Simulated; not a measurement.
TaH₂Cl₃O₂F: molecular dynamics (part 1 of 2)

- system: TaH₂Cl₃O₂F, multiplicity 2
- method: UKS PBE/def2-SVP

It belongs to a series of runs on one base structure; here: dynamics from the highest image of the converged band. Figures and captions count atoms from 1; the log counts them from 0 in places.

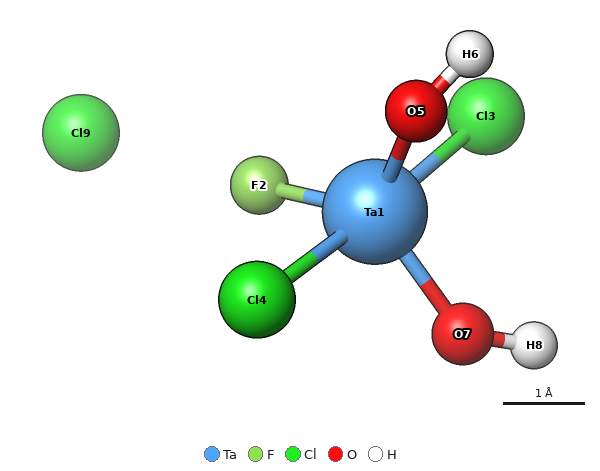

**Figure 1.** The structure as given in the input (ball-and-stick view, seen at a tilt; atoms are numbered from 1 in the order of the input). Sticks mark near contacts. Bond lengths as drawn: Cl–Ta 2.34 to 2.39 Å, F–Ta 1.90 Å, H–O 0.97 Å and O–Ta 1.89 Å.

Input:
```yaml
crystal:
  periodic: [false, false, false]
  atoms:
    - { symbol: Ta, position_ang: [-0.090224, -0.015169, -0.013902] }
    - { symbol: F, position_ang: [1.80407, -0.109668, 0.062392] }
    - { symbol: Cl, position_ang: [-0.052765, -0.008168, 2.377511] }
    - { symbol: Cl, position_ang: [0.00788, 0.025845, -2.353936] }
    - { symbol: O, position_ang: [-1.018629, 1.63336, 0.056382] }
    - { symbol: H, position_ang: [-1.392354, 2.118201, 0.814031] }
    - { symbol: O, position_ang: [-1.122659, -1.595499, 0.030886] }
    - { symbol: H, position_ang: [-1.628181, -2.048191, 0.728739] }
    - { symbol: Cl, position_ang: [4.490663, 0.09759, -0.042704] }
magnetization:
  spin_polarized: true
  initial_magnetization: 1
basis:
  gaussian: { orbitals: def2-SVP }
hamiltonian:
  xc: pbe
md:
  timestep: 0.5
  n_steps: 118
  ensemble: nve
  temperature: 300.0
  initial_velocities: maxwell_boltzmann
  seed: 7712
```

Hardware: 4 threads of Arm Neoverse V2, 24 GiB of memory available, shared host.

Launch command:
```bash
dft run input.yaml --threads 4 --pin off --max-ram 5120MiB --backend cpu --events-out ev --progress --plain --runs-dir out
```

Output:
```
Engine: dft, aarch64-unknown-linux-gnu
Functional definition: PBE
  parameter kappa = 0.804
  parameter beta = 0.06672455060314922
  exchange = pbe_x(kappa = kappa, mu = beta*pi^2/3)
  correlation = pbe_c(beta = beta)
1439 factors; their error is unknown
mean field evaluation 1: about -45918.0467 eV, gradient 6.1e1 eV
mean field evaluation 2: about -45679.3829 eV, gradient 2.1e2 eV
mean field evaluation 4: about -45928.9325 eV, gradient 2.7e1 eV
mean field evaluation 8: about -45931.4878 eV, gradient 2.6e-1 eV
mean field evaluation 16: about -45931.4096 eV, gradient 5.4e-2 eV
mean field evaluation 32: about -45931.4096 eV, gradient 5.6e-6 eV
mean field evaluation 64: about -45931.3492 eV, gradient 1.0e0 eV
mean field -45931.40956408 eV, -1687.9481680524 hartree, gradient 5.6e-6 eV, S^2 0.751506; 6 other end points of the search recorded, 0 dependent functions left out
the calculation of the forces begins
reference -45931.40962831 eV, -1687.9481704126 hartree; 46, 45 occupied and 92, 93 virtual orbitals, 1439 factors
md step     0: t =     0.00 fs  T =   300.0 K  F+E_penalty+E_count = -45931.40956408 eV  E_kin = 0.271446 eV  conserved = -45931.13811809 eV  (167 SCF iters)
these checks for a lower state are left out or cut short: starts, cluster_reference, orbital_swaps, neighbouring_geometries, increment
1439 factors; their error is unknown
mean field -45931.40504063 eV, -1687.9480018186 hartree, gradient 4.7e-6 eV, S^2 0.751506; 0 other end points of the search recorded, 0 dependent functions left out
the calculation of the forces begins
reference -45931.40510481 eV, -1687.9480041772 hartree; 46, 45 occupied and 92, 93 virtual orbitals, 1439 factors
md step     1: t =     0.50 fs  T =   295.2 K  F+E_penalty+E_count = -45931.40504063 eV  E_kin = 0.267067 eV  conserved = -45931.13797375 eV  (54 SCF iters)
[... from here on the SCF iterations and repeated set-up lines of each step are left out, up to the last step ...]
md step     2: t =     1.00 fs  T =   283.0 K  F+E_penalty+E_count = -45931.39377251 eV  E_kin = 0.256096 eV  conserved = -45931.13767611 eV  (54 SCF iters)
md step     3: t =     1.50 fs  T =   268.5 K  F+E_penalty+E_count = -45931.38034280 eV  E_kin = 0.242976 eV  conserved = -45931.13736678 eV  (54 SCF iters)
md step     4: t =     2.00 fs  T =   256.9 K  F+E_penalty+E_count = -45931.36959996 eV  E_kin = 0.232441 eV  conserved = -45931.13715930 eV  (54 SCF iters)
md step     5: t =     2.50 fs  T =   251.7 K  F+E_penalty+E_count = -45931.36483172 eV  E_kin = 0.227716 eV  conserved = -45931.13711616 eV  (54 SCF iters)
md step     6: t =     3.00 fs  T =   253.6 K  F+E_penalty+E_count = -45931.36672812 eV  E_kin = 0.229481 eV  conserved = -45931.13724761 eV  (53 SCF iters)
md step     7: t =     3.50 fs  T =   260.5 K  F+E_penalty+E_count = -45931.37320618 eV  E_kin = 0.235693 eV  conserved = -45931.13751326 eV  (53 SCF iters)
md step     8: t =     4.00 fs  T =   267.7 K  F+E_penalty+E_count = -45931.38008105 eV  E_kin = 0.242258 eV  conserved = -45931.13782336 eV  (53 SCF iters)
md step     9: t =     4.50 fs  T =   270.2 K  F+E_penalty+E_count = -45931.38253479 eV  E_kin = 0.244486 eV  conserved = -45931.13804891 eV  (53 SCF iters)
md step    10: t =     5.00 fs  T =   264.2 K  F+E_penalty+E_count = -45931.37715953 eV  E_kin = 0.239098 eV  conserved = -45931.13806104 eV  (55 SCF iters)
md step    11: t =     5.50 fs  T =   249.9 K  F+E_penalty+E_count = -45931.36391151 eV  E_kin = 0.226105 eV  conserved = -45931.13780671 eV  (55 SCF iters)
md step    12: t =     6.00 fs  T =   231.5 K  F+E_penalty+E_count = -45931.34681077 eV  E_kin = 0.209425 eV  conserved = -45931.13738579 eV  (54 SCF iters)
md step    13: t =     6.50 fs  T =   215.8 K  F+E_penalty+E_count = -45931.33231597 eV  E_kin = 0.195277 eV  conserved = -45931.13703922 eV  (54 SCF iters)
md step    14: t =     7.00 fs  T =   208.5 K  F+E_penalty+E_count = -45931.32567575 eV  E_kin = 0.188681 eV  conserved = -45931.13699491 eV  (54 SCF iters)
md step    15: t =     7.50 fs  T =   210.3 K  F+E_penalty+E_count = -45931.32756128 eV  E_kin = 0.190281 eV  conserved = -45931.13727980 eV  (54 SCF iters)
md step    16: t =     8.00 fs  T =   216.6 K  F+E_penalty+E_count = -45931.33366979 eV  E_kin = 0.195975 eV  conserved = -45931.13769490 eV  (55 SCF iters)
md step    17: t =     8.50 fs  T =   220.7 K  F+E_penalty+E_count = -45931.33765074 eV  E_kin = 0.199667 eV  conserved = -45931.13798384 eV  (56 SCF iters)
md step    18: t =     9.00 fs  T =   217.7 K  F+E_penalty+E_count = -45931.33495733 eV  E_kin = 0.196945 eV  conserved = -45931.13801221 eV  (55 SCF iters)
md step    19: t =     9.50 fs  T =   206.9 K  F+E_penalty+E_count = -45931.32498037 eV  E_kin = 0.187171 eV  conserved = -45931.13780976 eV  (56 SCF iters)
md step    20: t =    10.00 fs  T =   191.4 K  F+E_penalty+E_count = -45931.31071953 eV  E_kin = 0.173219 eV  conserved = -45931.13750057 eV  (56 SCF iters)
md step    21: t =    10.50 fs  T =   176.5 K  F+E_penalty+E_count = -45931.29692963 eV  E_kin = 0.159710 eV  conserved = -45931.13721920 eV  (55 SCF iters)
md step    22: t =    11.00 fs  T =   166.8 K  F+E_penalty+E_count = -45931.28801409 eV  E_kin = 0.150952 eV  conserved = -45931.13706173 eV  (54 SCF iters)
md step    23: t =    11.50 fs  T =   165.1 K  F+E_penalty+E_count = -45931.28646109 eV  E_kin = 0.149388 eV  conserved = -45931.13707333 eV  (54 SCF iters)
md step    24: t =    12.00 fs  T =   171.1 K  F+E_penalty+E_count = -45931.29209050 eV  E_kin = 0.154842 eV  conserved = -45931.13724889 eV  (54 SCF iters)
md step    25: t =    12.50 fs  T =   181.9 K  F+E_penalty+E_count = -45931.30213414 eV  E_kin = 0.164599 eV  conserved = -45931.13753532 eV  (56 SCF iters)
md step    26: t =    13.00 fs  T =   192.6 K  F+E_penalty+E_count = -45931.31211483 eV  E_kin = 0.174280 eV  conserved = -45931.13783445 eV  (56 SCF iters)
md step    27: t =    13.50 fs  T =   198.3 K  F+E_penalty+E_count = -45931.31744216 eV  E_kin = 0.179424 eV  conserved = -45931.13801775 eV  (56 SCF iters)
md step    28: t =    14.00 fs  T =   196.1 K  F+E_penalty+E_count = -45931.31542516 eV  E_kin = 0.177452 eV  conserved = -45931.13797365 eV  (56 SCF iters)
md step    29: t =    14.50 fs  T =   187.1 K  F+E_penalty+E_count = -45931.30694287 eV  E_kin = 0.169261 eV  conserved = -45931.13768209 eV  (56 SCF iters)
md step    30: t =    15.00 fs  T =   176.1 K  F+E_penalty+E_count = -45931.29662694 eV  E_kin = 0.159351 eV  conserved = -45931.13727602 eV  (56 SCF iters)
md step    31: t =    15.50 fs  T =   169.9 K  F+E_penalty+E_count = -45931.29074040 eV  E_kin = 0.153740 eV  conserved = -45931.13700000 eV  (56 SCF iters)
md step    32: t =    16.00 fs  T =   172.9 K  F+E_penalty+E_count = -45931.29348197 eV  E_kin = 0.156439 eV  conserved = -45931.13704309 eV  (56 SCF iters)
md step    33: t =    16.50 fs  T =   184.4 K  F+E_penalty+E_count = -45931.30419202 eV  E_kin = 0.166813 eV  conserved = -45931.13737921 eV  (55 SCF iters)
md step    34: t =    17.00 fs  T =   198.9 K  F+E_penalty+E_count = -45931.31773691 eV  E_kin = 0.179949 eV  conserved = -45931.13778774 eV  (55 SCF iters)
md step    35: t =    17.50 fs  T =   209.7 K  F+E_penalty+E_count = -45931.32777698 eV  E_kin = 0.189743 eV  conserved = -45931.13803354 eV  (55 SCF iters)
md step    36: t =    18.00 fs  T =   212.6 K  F+E_penalty+E_count = -45931.33033930 eV  E_kin = 0.192321 eV  conserved = -45931.13801853 eV  (54 SCF iters)
md step    37: t =    18.50 fs  T =   207.4 K  F+E_penalty+E_count = -45931.32542111 eV  E_kin = 0.187625 eV  conserved = -45931.13779658 eV  (55 SCF iters)
md step    38: t =    19.00 fs  T =   197.6 K  F+E_penalty+E_count = -45931.31629177 eV  E_kin = 0.178796 eV  conserved = -45931.13749538 eV  (55 SCF iters)
md step    39: t =    19.50 fs  T =   188.2 K  F+E_penalty+E_count = -45931.30756295 eV  E_kin = 0.170322 eV  conserved = -45931.13724091 eV  (54 SCF iters)
md step    40: t =    20.00 fs  T =   183.6 K  F+E_penalty+E_count = -45931.30320173 eV  E_kin = 0.166084 eV  conserved = -45931.13711733 eV  (54 SCF iters)
md step    41: t =    20.50 fs  T =   185.7 K  F+E_penalty+E_count = -45931.30515288 eV  E_kin = 0.167994 eV  conserved = -45931.13715888 eV  (54 SCF iters)
md step    42: t =    21.00 fs  T =   193.9 K  F+E_penalty+E_count = -45931.31276300 eV  E_kin = 0.175411 eV  conserved = -45931.13735164 eV  (53 SCF iters)
md step    43: t =    21.50 fs  T =   204.9 K  F+E_penalty+E_count = -45931.32300291 eV  E_kin = 0.185366 eV  conserved = -45931.13763701 eV  (54 SCF iters)
md step    44: t =    22.00 fs  T =   213.9 K  F+E_penalty+E_count = -45931.33144055 eV  E_kin = 0.193526 eV  conserved = -45931.13791469 eV  (52 SCF iters)
md step    45: t =    22.50 fs  T =   216.4 K  F+E_penalty+E_count = -45931.33386350 eV  E_kin = 0.195803 eV  conserved = -45931.13806055 eV  (52 SCF iters)
md step    46: t =    23.00 fs  T =   210.2 K  F+E_penalty+E_count = -45931.32821077 eV  E_kin = 0.190235 eV  conserved = -45931.13797566 eV  (52 SCF iters)
md step    47: t =    23.50 fs  T =   197.1 K  F+E_penalty+E_count = -45931.31602982 eV  E_kin = 0.178370 eV  conserved = -45931.13765969 eV  (52 SCF iters)
md step    48: t =    24.00 fs  T =   182.5 K  F+E_penalty+E_count = -45931.30235319 eV  E_kin = 0.165092 eV  conserved = -45931.13726117 eV  (55 SCF iters)
md step    49: t =    24.50 fs  T =   172.8 K  F+E_penalty+E_count = -45931.29334557 eV  E_kin = 0.156324 eV  conserved = -45931.13702189 eV  (54 SCF iters)
md step    50: t =    25.00 fs  T =   171.9 K  F+E_penalty+E_count = -45931.29266004 eV  E_kin = 0.155555 eV  conserved = -45931.13710533 eV  (53 SCF iters)
md step    51: t =    25.50 fs  T =   178.6 K  F+E_penalty+E_count = -45931.29902301 eV  E_kin = 0.161567 eV  conserved = -45931.13745636 eV  (54 SCF iters)
md step    52: t =    26.00 fs  T =   187.0 K  F+E_penalty+E_count = -45931.30705681 eV  E_kin = 0.169212 eV  conserved = -45931.13784450 eV  (54 SCF iters)
md step    53: t =    26.50 fs  T =   190.8 K  F+E_penalty+E_count = -45931.31070950 eV  E_kin = 0.172661 eV  conserved = -45931.13804807 eV  (54 SCF iters)
md step    54: t =    27.00 fs  T =   186.4 K  F+E_penalty+E_count = -45931.30664074 eV  E_kin = 0.168649 eV  conserved = -45931.13799133 eV  (55 SCF iters)
md step    55: t =    27.50 fs  T =   174.3 K  F+E_penalty+E_count = -45931.29549644 eV  E_kin = 0.157754 eV  conserved = -45931.13774262 eV  (55 SCF iters)
md step    56: t =    28.00 fs  T =   158.6 K  F+E_penalty+E_count = -45931.28097325 eV  E_kin = 0.143539 eV  conserved = -45931.13743402 eV  (54 SCF iters)
md step    57: t =    28.50 fs  T =   144.4 K  F+E_penalty+E_count = -45931.26781228 eV  E_kin = 0.130625 eV  conserved = -45931.13718767 eV  (71 SCF iters)
md step    58: t =    29.00 fs  T =   135.7 K  F+E_penalty+E_count = -45931.25986109 eV  E_kin = 0.122780 eV  conserved = -45931.13708112 eV  (167 SCF iters)
md step    59: t =    29.50 fs  T =   134.5 K  F+E_penalty+E_count = -45931.25880022 eV  E_kin = 0.121659 eV  conserved = -45931.13714095 eV  (73 SCF iters)
md step    60: t =    30.00 fs  T =   139.6 K  F+E_penalty+E_count = -45931.26368901 eV  E_kin = 0.126342 eV  conserved = -45931.13734658 eV  (67 SCF iters)
md step    61: t =    30.50 fs  T =   147.7 K  F+E_penalty+E_count = -45931.27130540 eV  E_kin = 0.133673 eV  conserved = -45931.13763242 eV  (51 SCF iters)
md step    62: t =    31.00 fs  T =   154.0 K  F+E_penalty+E_count = -45931.27722551 eV  E_kin = 0.139332 eV  conserved = -45931.13789350 eV  (51 SCF iters)
md step    63: t =    31.50 fs  T =   154.2 K  F+E_penalty+E_count = -45931.27751217 eV  E_kin = 0.139505 eV  conserved = -45931.13800679 eV  (66 SCF iters)
md step    64: t =    32.00 fs  T =   146.7 K  F+E_penalty+E_count = -45931.27062093 eV  E_kin = 0.132737 eV  conserved = -45931.13788357 eV  (67 SCF iters)
md step    65: t =    32.50 fs  T =   133.9 K  F+E_penalty+E_count = -45931.25868495 eV  E_kin = 0.121141 eV  conserved = -45931.13754386 eV  (51 SCF iters)
md step    66: t =    33.00 fs  T =   121.5 K  F+E_penalty+E_count = -45931.24707747 eV  E_kin = 0.109921 eV  conserved = -45931.13715662 eV  (62 SCF iters)
md step    67: t =    33.50 fs  T =   115.8 K  F+E_penalty+E_count = -45931.24176402 eV  E_kin = 0.104799 eV  conserved = -45931.13696474 eV  (75 SCF iters)
md step    68: t =    34.00 fs  T =   120.0 K  F+E_penalty+E_count = -45931.24565990 eV  E_kin = 0.108555 eV  conserved = -45931.13710519 eV  (59 SCF iters)
md step    69: t =    34.50 fs  T =   131.7 K  F+E_penalty+E_count = -45931.25662379 eV  E_kin = 0.119138 eV  conserved = -45931.13748547 eV  (59 SCF iters)
md step    70: t =    35.00 fs  T =   144.7 K  F+E_penalty+E_count = -45931.26882551 eV  E_kin = 0.130965 eV  conserved = -45931.13786040 eV  (57 SCF iters)
md step    71: t =    35.50 fs  T =   152.9 K  F+E_penalty+E_count = -45931.27640636 eV  E_kin = 0.138383 eV  conserved = -45931.13802299 eV  (72 SCF iters)
md step    72: t =    36.00 fs  T =   153.3 K  F+E_penalty+E_count = -45931.27665285 eV  E_kin = 0.138727 eV  conserved = -45931.13792581 eV  (60 SCF iters)
md step    73: t =    36.50 fs  T =   147.2 K  F+E_penalty+E_count = -45931.27085308 eV  E_kin = 0.133196 eV  conserved = -45931.13765708 eV  (73 SCF iters)
md step    74: t =    37.00 fs  T =   138.9 K  F+E_penalty+E_count = -45931.26304287 eV  E_kin = 0.125688 eV  conserved = -45931.13735454 eV  (72 SCF iters)
md step    75: t =    37.50 fs  T =   133.5 K  F+E_penalty+E_count = -45931.25789082 eV  E_kin = 0.120755 eV  conserved = -45931.13713614 eV  (61 SCF iters)
md step    76: t =    38.00 fs  T =   134.6 K  F+E_penalty+E_count = -45931.25881644 eV  E_kin = 0.121746 eV  conserved = -45931.13707060 eV  (72 SCF iters)
md step    77: t =    38.50 fs  T =   143.3 K  F+E_penalty+E_count = -45931.26685619 eV  E_kin = 0.129682 eV  conserved = -45931.13717426 eV  (74 SCF iters)
md step    78: t =    39.00 fs  T =   158.0 K  F+E_penalty+E_count = -45931.28037992 eV  E_kin = 0.142965 eV  conserved = -45931.13741502 eV  (68 SCF iters)
md step    79: t =    39.50 fs  T =   174.5 K  F+E_penalty+E_count = -45931.29561681 eV  E_kin = 0.157901 eV  conserved = -45931.13771629 eV  (51 SCF iters)
md step    80: t =    40.00 fs  T =   187.8 K  F+E_penalty+E_count = -45931.30791782 eV  E_kin = 0.169955 eV  conserved = -45931.13796328 eV  (51 SCF iters)
md step    81: t =    40.50 fs  T =   194.0 K  F+E_penalty+E_count = -45931.31358510 eV  E_kin = 0.175552 eV  conserved = -45931.13803284 eV  (51 SCF iters)
md step    82: t =    41.00 fs  T =   192.2 K  F+E_penalty+E_count = -45931.31176559 eV  E_kin = 0.173913 eV  conserved = -45931.13785301 eV  (51 SCF iters)
md step    83: t =    41.50 fs  T =   185.6 K  F+E_penalty+E_count = -45931.30545044 eV  E_kin = 0.167970 eV  conserved = -45931.13748051 eV  (51 SCF iters)
md step    84: t =    42.00 fs  T =   180.5 K  F+E_penalty+E_count = -45931.30047628 eV  E_kin = 0.163356 eV  conserved = -45931.13712024 eV  (54 SCF iters)
md step    85: t =    42.50 fs  T =   182.7 K  F+E_penalty+E_count = -45931.30236183 eV  E_kin = 0.165348 eV  conserved = -45931.13701349 eV  (52 SCF iters)
md step    86: t =    43.00 fs  T =   193.9 K  F+E_penalty+E_count = -45931.31271731 eV  E_kin = 0.175472 eV  conserved = -45931.13724532 eV  (52 SCF iters)
md step    87: t =    43.50 fs  T =   210.4 K  F+E_penalty+E_count = -45931.32800777 eV  E_kin = 0.190345 eV  conserved = -45931.13766263 eV  (52 SCF iters)
md step    88: t =    44.00 fs  T =   225.3 K  F+E_penalty+E_count = -45931.34181880 eV  E_kin = 0.203816 eV  conserved = -45931.13800243 eV  (52 SCF iters)
md step    89: t =    44.50 fs  T =   232.9 K  F+E_penalty+E_count = -45931.34879359 eV  E_kin = 0.210702 eV  conserved = -45931.13809114 eV  (52 SCF iters)
md step    90: t =    45.00 fs  T =   231.4 K  F+E_penalty+E_count = -45931.34734407 eV  E_kin = 0.209417 eV  conserved = -45931.13792675 eV  (54 SCF iters)
md step    91: t =    45.50 fs  T =   223.5 K  F+E_penalty+E_count = -45931.33981553 eV  E_kin = 0.202189 eV  conserved = -45931.13762603 eV  (53 SCF iters)
md step    92: t =    46.00 fs  T =   213.8 K  F+E_penalty+E_count = -45931.33077459 eV  E_kin = 0.193443 eV  conserved = -45931.13733147 eV  (53 SCF iters)
md step    93: t =    46.50 fs  T =   207.4 K  F+E_penalty+E_count = -45931.32479195 eV  E_kin = 0.187640 eV  conserved = -45931.13715169 eV  (53 SCF iters)
md step    94: t =    47.00 fs  T =   207.3 K  F+E_penalty+E_count = -45931.32469456 eV  E_kin = 0.187554 eV  conserved = -45931.13714031 eV  (53 SCF iters)
md step    95: t =    47.50 fs  T =   213.7 K  F+E_penalty+E_count = -45931.33066973 eV  E_kin = 0.193373 eV  conserved = -45931.13729719 eV  (54 SCF iters)
md step    96: t =    48.00 fs  T =   224.0 K  F+E_penalty+E_count = -45931.34025577 eV  E_kin = 0.202683 eV  conserved = -45931.13757281 eV  (54 SCF iters)
md step    97: t =    48.50 fs  T =   233.5 K  F+E_penalty+E_count = -45931.34916150 eV  E_kin = 0.211290 eV  conserved = -45931.13787139 eV  (53 SCF iters)
md step    98: t =    49.00 fs  T =   237.3 K  F+E_penalty+E_count = -45931.35282324 eV  E_kin = 0.214758 eV  conserved = -45931.13806532 eV  (54 SCF iters)
md step    99: t =    49.50 fs  T =   232.5 K  F+E_penalty+E_count = -45931.34841989 eV  E_kin = 0.210383 eV  conserved = -45931.13803640 eV  (55 SCF iters)
md step   100: t =    50.00 fs  T =   219.8 K  F+E_penalty+E_count = -45931.33664620 eV  E_kin = 0.198895 eV  conserved = -45931.13775152 eV  (54 SCF iters)
md step   101: t =    50.50 fs  T =   204.2 K  F+E_penalty+E_count = -45931.32208674 eV  E_kin = 0.184754 eV  conserved = -45931.13733290 eV  (54 SCF iters)
md step   102: t =    51.00 fs  T =   192.5 K  F+E_penalty+E_count = -45931.31123412 eV  E_kin = 0.174203 eV  conserved = -45931.13703100 eV  (57 SCF iters)
md step   103: t =    51.50 fs  T =   189.7 K  F+E_penalty+E_count = -45931.30869107 eV  E_kin = 0.171635 eV  conserved = -45931.13705564 eV  (53 SCF iters)
md step   104: t =    52.00 fs  T =   195.3 K  F+E_penalty+E_count = -45931.31407810 eV  E_kin = 0.176685 eV  conserved = -45931.13739301 eV  (57 SCF iters)
md step   105: t =    52.50 fs  T =   203.8 K  F+E_penalty+E_count = -45931.32225064 eV  E_kin = 0.184440 eV  conserved = -45931.13781098 eV  (55 SCF iters)
md step   106: t =    53.00 fs  T =   208.5 K  F+E_penalty+E_count = -45931.32673759 eV  E_kin = 0.188684 eV  conserved = -45931.13805333 eV  (55 SCF iters)
md step   107: t =    53.50 fs  T =   205.1 K  F+E_penalty+E_count = -45931.32362318 eV  E_kin = 0.185609 eV  conserved = -45931.13801452 eV  (55 SCF iters)
md step   108: t =    54.00 fs  T =   194.0 K  F+E_penalty+E_count = -45931.31327195 eV  E_kin = 0.175514 eV  conserved = -45931.13775786 eV  (55 SCF iters)
md step   109: t =    54.50 fs  T =   179.1 K  F+E_penalty+E_count = -45931.29949071 eV  E_kin = 0.162063 eV  conserved = -45931.13742794 eV  (57 SCF iters)
md step   110: t =    55.00 fs  T =   166.0 K  F+E_penalty+E_count = -45931.28734449 eV  E_kin = 0.150182 eV  conserved = -45931.13716233 eV  (57 SCF iters)
md step   111: t =    55.50 fs  T =   159.1 K  F+E_penalty+E_count = -45931.28097726 eV  E_kin = 0.143928 eV  conserved = -45931.13704947 eV  (58 SCF iters)
md step   112: t =    56.00 fs  T =   160.3 K  F+E_penalty+E_count = -45931.28216968 eV  E_kin = 0.145051 eV  conserved = -45931.13711881 eV  (59 SCF iters)
md step   113: t =    56.50 fs  T =   168.5 K  F+E_penalty+E_count = -45931.28983527 eV  E_kin = 0.152490 eV  conserved = -45931.13734572 eV  (59 SCF iters)
md step   114: t =    57.00 fs  T =   179.9 K  F+E_penalty+E_count = -45931.30042227 eV  E_kin = 0.162767 eV  conserved = -45931.13765520 eV  (60 SCF iters)
md step   115: t =    57.50 fs  T =   189.2 K  F+E_penalty+E_count = -45931.30914813 eV  E_kin = 0.171220 eV  conserved = -45931.13792855 eV  (59 SCF iters)
md step   116: t =    58.00 fs  T =   192.2 K  F+E_penalty+E_count = -45931.31190286 eV  E_kin = 0.173873 eV  conserved = -45931.13803026 eV  (168 SCF iters)
```

Timing: the PBE/def2-SVP dynamics run behind this (9 atoms in its input) took 12 min on 4 threads of Arm Neoverse V2. The machine was shared, so the time is rough. The program was a development build.
